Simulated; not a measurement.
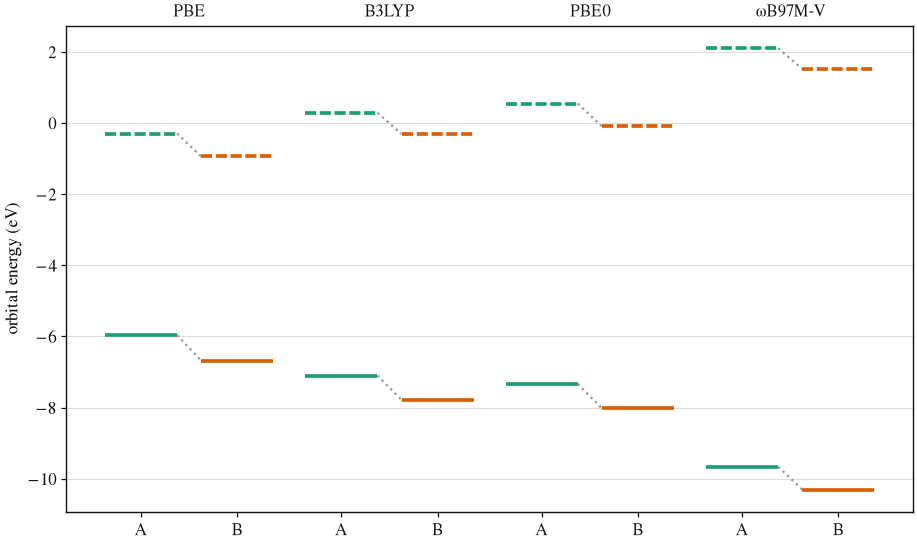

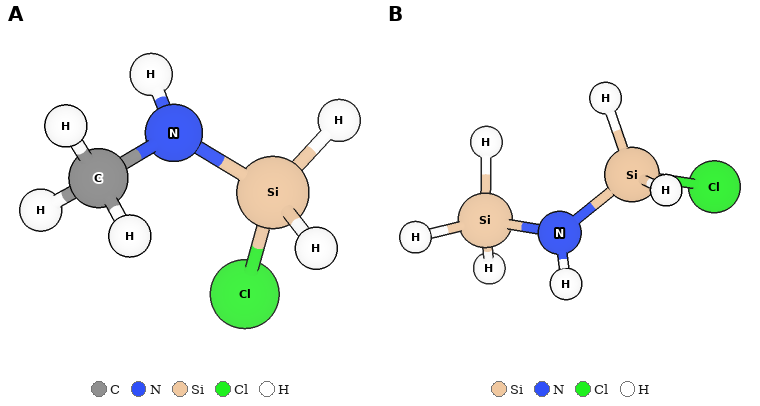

One change: A, CH₆ClNSi (SMILES CN[SiH2]Cl), becomes B, Si₂NH₆Cl (SMILES [SiH3]N[SiH2]Cl). CH₃ on N is replaced by SiH₃. HOMO (solid) and LUMO (dashed) computed in def2-TZVPP at PBE0-D4/def2-TZVP geometries, both minima by their frequencies, gas phase. Empty levels above zero depend strongly on the basis.

**What does the change do to HOMO and LUMO?**

PBE: the HOMO falls by 0.72 eV, the LUMO falls by 0.64 eV, and the separation goes from 5.67 to 5.74 eV. B3LYP: the HOMO falls by 0.68 eV, the LUMO falls by 0.60 eV, and the separation goes from 7.39 to 7.47 eV. PBE0: the HOMO falls by 0.69 eV, the LUMO falls by 0.64 eV, and the separation goes from 7.88 to 7.93 eV. ωB97M-V: the HOMO falls by 0.64 eV, the LUMO falls by 0.58 eV, and the separation goes from 11.77 to 11.82 eV.

**Do the functionals agree on the effect?**

They agree on the direction for both levels; the HOMO shift lies between −0.72 and −0.64 eV and the LUMO shift between −0.64 and −0.58 eV, while the separations themselves differ by up to 6.1 eV between functionals.

Caveats: one conformer of each flexible molecule.
